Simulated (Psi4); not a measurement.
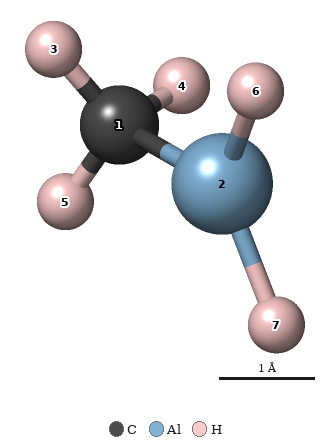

**Figure 1.** The input geometry (ball-and-stick view, seen at a tilt; atoms are numbered from 1 in the order of the input). Sticks mark near contacts. Bond lengths as drawn: Al–C 1.95 Å, Al–H 1.59 Å and C–H 1.09 to 1.10 Å.

## Run report: CH$_{5}$Al, calculation of the molecule and its ions

System: CH$_{5}$Al, SMILES [CH3][AlH2].
Method: EP2/jun-cc-pVTZ, RHF, DKH2 (Psi4 1.11).

The run did not end well. The geometry comes from this level: PBE0-D4/def2-TZVP.

The input (calc.inp)
```
memory 1600 mb

molecule mol {
  0 1
  C
  Al 1 R2
  H 1 R3 2 A3
  H 1 R4 3 A4 2 D4
  H 1 R5 3 A5 4 D5
  H 2 R6 1 A6 3 D6
  H 2 R7 6 A7 1 D7

  R2 = 1.950391
  R3 = 1.092908
  A3 = 112.60892
  R4 = 1.097108
  A4 = 106.67039
  D4 = -120.17335
  R5 = 1.09311
  A5 = 108.56039
  D5 = -114.54577
  R6 = 1.590162
  A6 = 120.64561
  D6 = -28.39761
  R7 = 1.590205
  A7 = 118.76014
  D7 = 178.69537
  symmetry c1
}

set globals {
  basis jun-cc-pVTZ
  reference rhf
  scf_type pk
  ep2_num_ip 4
  ep2_num_ea 2
  relativistic dkh
  dkh_order 2
}

result, w = energy('ep2', return_wfn=True)
```

Run on 1 thread of AMD EPYC (Zen 5), 16 GiB of memory available, shared host.

Run as:
```bash
psi4 -n 1 calc.inp calc.out
```

Log
```
Psi4 1.11 release

Relativistic analytic gradients are not implemented yet, re-routing to finite differences.

   => Loading Basis Set <=

    Name: JUN-CC-PVTZ
    Role: ORBITAL
    Keyword: BASIS

         ---------------------------------------------------------
                                   SCF
                              RHF Reference
                        1 Threads,   1525 MiB Core
         ---------------------------------------------------------

  ==> Geometry <==

    Molecular point group: c1
    Full point group: C1

    Geometry (in Angstrom), charge = 0, multiplicity = 1:

       Center              X                  Y                   Z               Mass
    ------------   -----------------  -----------------  -----------------  -----------------
         C           -0.002067690114     0.001181367599    -1.294235100145    12.000000000000
         AL          -0.002067690114     0.001181367599     0.656155899855    26.981538530000
         H           -0.002067690114     1.010099800409    -1.714391609555     1.007825032230
         H            0.906528776401    -0.492434738082    -1.660897840156     1.007825032230
         H           -0.847994874526    -0.550117590692    -1.713002493050     1.007825032230
         H            0.648571445576     1.204633259325     1.466703520697     1.007825032230
         H           -0.625061729686    -1.217874700743     1.465187834282     1.007825032230

  Running in c1 symmetry.

  Rotational constants: A =      2.44107  B =      0.36416  C =      0.33641 [cm^-1]
  Rotational constants: A =  73181.28847  B =  10917.10582  C =  10085.31587 [MHz]
  Nuclear repulsion =   50.618444317924720

  Charge       = 0
  Multiplicity = 1
  Electrons    = 24
  Nalpha       = 12
  Nbeta        = 12

  ==> Algorithm <==

  SCF Algorithm Type is PK.
  DIIS enabled.
  MOM disabled.
  Fractional occupation disabled.
  Guess Type is SAD.
  Energy threshold   = 1.00e-08
  Density threshold  = 1.00e-08
  Integral threshold = 1.00e-12

  ==> Primary Basis <==

  Basis Set: JUN-CC-PVTZ
    Blend: JUN-CC-PVTZ
    Number of shells: 58
    Number of basis functions: 152
    Number of Cartesian functions: 169
    Spherical Harmonics?: true
    Max angular momentum: 3

   => Loading Basis Set <=

    Name: (JUN-CC-PVTZ AUX)
    Role: DECON
    Keyword: BASIS_RELATIVISTIC

  ==> Integral Setup <==

  Using integral reordering PK algorithm.
  Sizing the integral batches needed.
  Building batch lookup table.
   Calculation information:
      Number of atoms:                   7
      Number of AO shells:              58
      Number of primitives:            132
      Number of atomic orbitals:       169
      Number of basis functions:       152

      Integral cutoff                 1.00e-12
      Number of threads:                 1

	Batch   1 pq = [       0,   11628] index = [             0,67611006] size =     67611006
  Task number: 3
  Buffer size: 33750000
  Buffer per thread: 2
  We computed 1476864 shell quartets total.
  Whereas there are 1464616 unique shell quartets.
     0.84 percent of shell quartets recomputed by reordering.

  ==> DiskJK: Disk-Based J/K Matrices <==

    J tasked:                  Yes
    K tasked:                  Yes
    wK tasked:                  No
    Memory [MiB]:             1144
    Schwarz Cutoff:          1E-12

    Computing 2-order Douglas-Kroll-Hess integrals.
    Adding Douglas-Kroll-Hess corrections to the potential integrals.
  Minimum eigenvalue in the overlap matrix is 5.6292532776E-04.
  Reciprocal condition number of the overlap matrix is 6.9499815572E-05.
    Using symmetric orthogonalization.

  ==> Pre-Iterations <==

  SCF Guess: Superposition of Atomic Densities via on-the-fly atomic UHF (no occupation information).

   -------------------------
    Irrep   Nso     Nmo
   -------------------------
     A        152     152
   -------------------------
    Total     152     152
   -------------------------

  ==> Iterations <==

                        Total Energy        Delta E     RMS |[F,P]|

   @RHF iter SAD:  -282.24906238500489   -2.82249e+02   0.00000e+00
   @RHF iter   1:  -283.00536548056380   -7.56303e-01   2.78367e-03 DIIS/ADIIS
   @RHF iter   2:  -283.08299575520232   -7.76303e-02   1.27547e-03 DIIS/ADIIS
   @RHF iter   3:  -283.10231374143797   -1.93180e-02   1.69584e-04 DIIS/ADIIS
   @RHF iter   4:  -283.10320271494351   -8.88974e-04   3.55348e-05 DIIS
   @RHF iter   5:  -283.10323889640796   -3.61815e-05   8.14250e-06 DIIS
   @RHF iter   6:  -283.10324124567387   -2.34927e-06   1.33265e-06 DIIS
   @RHF iter   7:  -283.10324131931384   -7.36400e-08   2.39425e-07 DIIS
   @RHF iter   8:  -283.10324132164612   -2.33229e-09   6.21363e-08 DIIS
   @RHF iter   9:  -283.10324132182245   -1.76328e-10   1.55336e-08 DIIS
   @RHF iter  10:  -283.10324132183496   -1.25056e-11   3.56307e-09 DIIS
  Energy and wave function converged.

  ==> Post-Iterations <==

    Orbital Energies [Eh]
    ---------------------

    Doubly Occupied:

       1A    -58.588269     2A    -11.196968     3A     -4.895229
       4A     -3.194337     5A     -3.191752     6A     -3.191501
       7A     -0.921583     8A     -0.549023     9A     -0.544769
      10A     -0.539627    11A     -0.419478    12A     -0.409433

    Virtual:

      13A      0.021800    14A      0.030732    15A      0.037476
      16A      0.042870    17A      0.067791    18A      0.090924
      19A      0.098153    20A      0.102758    21A      0.103551
      22A      0.105733    23A      0.118546    24A      0.142581
      25A      0.144845    26A      0.157317    27A      0.198059
      28A      0.210126    29A      0.233529    30A      0.268729
      31A      0.274814    32A      0.322017    33A      0.325902
      34A      0.329657    35A      0.334741    36A      0.335024
      37A      0.341797    38A      0.353509    39A      0.356466
      40A      0.356745    41A      0.434453    42A      0.436943
      43A      0.498952    44A      0.499448    45A      0.514415
      46A      0.582639    47A      0.671700    48A      0.679822
      49A      0.687806    50A      0.694173    51A      0.723406
      52A      0.748921    53A      0.780867    54A      0.796494
      55A      0.855063    56A      0.888339    57A      0.909689
      58A      0.920965    59A      0.936308    60A      0.949321
      61A      0.976356    62A      1.000122    63A      1.004858
      64A      1.031834    65A      1.036382    66A      1.122189
      67A      1.128198    68A      1.157701    69A      1.229251
      70A      1.244340    71A      1.283991    72A      1.285901
      73A      1.312599    74A      1.329970    75A      1.345992
      76A      1.446728    77A      1.451404    78A      1.492226
      79A      1.558533    80A      1.591465    81A      1.618088
      82A      1.652338    83A      1.681602    84A      1.741428
      85A      1.769043    86A      1.808291    87A      1.918734
      88A      2.497690    89A      2.523172    90A      2.580724
      91A      2.695616    92A      2.793178    93A      2.818638
      94A      2.865918    95A      3.085402    96A      3.114227
      97A      3.129678    98A      3.153762    99A      3.193592
     100A      3.252839   101A      3.279373   102A      3.314242
     103A      3.358417   104A      3.370557   105A      3.461897
     106A      3.465755   107A      3.561225   108A      3.564520
     109A      3.598292   110A      3.648333   111A      3.654028
     112A      3.706963   113A      3.730635   114A      3.732268
     115A      3.745547   116A      3.789181   117A      3.848478
     118A      3.852779   119A      3.875394   120A      3.879238
     121A      3.999593   122A      4.063605   123A      4.118163
     124A      4.122433   125A      4.159559   126A      4.172013
     127A      4.253479   128A      4.291630   129A      4.309330
     130A      4.355303   131A      4.394783   132A      4.422095
     133A      4.422383   134A      4.504570   135A      4.505464
     136A      4.577193   137A      4.584094   138A      4.827228
     139A      4.888243   140A      4.925230   141A      5.021648
     142A      5.046007   143A      5.288094   144A      5.378682
     145A      5.444977   146A      5.467568   147A      5.584004
     148A      5.708840   149A      5.723667   150A      6.371700
     151A      6.402382   152A     13.089194

    Final Occupation by Irrep:
              A
    DOCC [    12 ]
    NA   [    12 ]
    NB   [    12 ]

  @RHF Final Energy:  -283.10324132183496

   => Energetics <=

    Nuclear Repulsion Energy =             50.6184443179247197
    One-Electron Energy =                -492.1594317485694887
    Two-Electron Energy =                 158.4377461088098187
    Total Energy =                       -283.1032413218349575

Computation Completed

Properties will be evaluated at   0.000000,   0.000000,   0.000000 [a0]

Properties computed using the SCF density matrix

 Multipole Moments:

 ------------------------------------------------------------------------------------
     Multipole            Electronic (a.u.)      Nuclear  (a.u.)        Total (a.u.)
 ------------------------------------------------------------------------------------

 L = 1.  Multiply by 2.5417464519 to convert [e a0] to [Debye]
 Dipole X            :         -0.0867558            0.0768926           -0.0098632
 Dipole Y            :          0.0494546           -0.0439323            0.0055223
 Dipole Z            :          2.3674859           -2.6300915           -0.2626056
 Magnitude           :                                                    0.2628488

 ------------------------------------------------------------------------------------

	total time  =         12 seconds =       0.20 minutes
   => Loading Basis Set <=

    Name: (JUN-CC-PVTZ AUX)
    Role: RIFIT
    Keyword: DF_BASIS_EP2

         ---------------------------------------------------------
                  Second-Order Electron Propagator Theory

         ---------------------------------------------------------

RuntimeError:
Fatal Error: Molecule::point_group: Molecular point group has not been set.

Printing out the relevant lines from the Psithon --> Python processed input file:
    core.set_global_option("SCF_TYPE", "pk")
    core.set_global_option("EP2_NUM_IP", 4)
    core.set_global_option("EP2_NUM_EA", 2)
    core.set_global_option("RELATIVISTIC", "dkh")
    core.set_global_option("DKH_ORDER", 2)
--> result, w = energy('ep2', return_wfn=True)

!----------------------------------------------------------------------------------!
!                                                                                  !
! Fatal Error: Molecule::point_group: Molecular point group has not been set.      !
!                                                                                  !
!----------------------------------------------------------------------------------!

    Psi4 run time: 0:00:12.16
```

Outcome

| quantity | value |
| --- | --- |
| outcome | ended with an error |
| wall time | 13 s |
| peak memory | 1.4 GiB |

Diagnosis

The run ended with an error: “Fatal Error: Molecule::point_group: Molecular point group has not been set.”
